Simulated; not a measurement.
# Bands of 1T-BiSBr 5 layers along high-symmetry lines

1T-BiSBr 5 layers; a = 4.053 Å in the plane. The bands below were taken from a PBE calculation by the program (a plane-wave cutoff of 420 eV and 12 × 12 × 1 k-points). Zero is the top of the valence band.

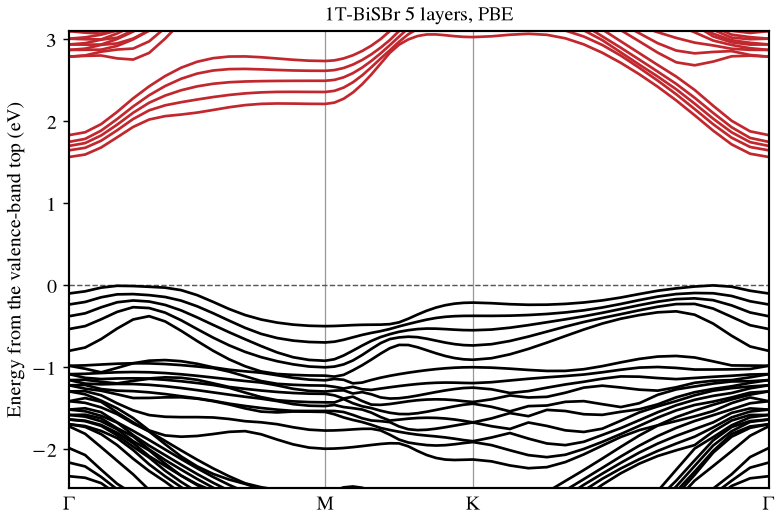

On the lines shown, the highest filled state is between Γ and K (about 19 % of the way from Γ), the lowest empty one at Γ. The gap between them is 1.57 eV and indirect; the smallest vertical gap is 1.66 eV, at Γ. Another maximum, between Γ and M (about 19 % of the way from Γ), lies only 5 meV lower. PBE as a rule gives too small a gap, so the measured one is probably larger. Spin–orbit coupling is left out.

Measured cost: 89 s on 4 threads of AMD EPYC 7R13 (Zen 3), shared host (SCF, bands and DOS, PBE-D3(BJ), BiSBr, 15 atoms, k-mesh 12×12×1, cutoff 420 eV).
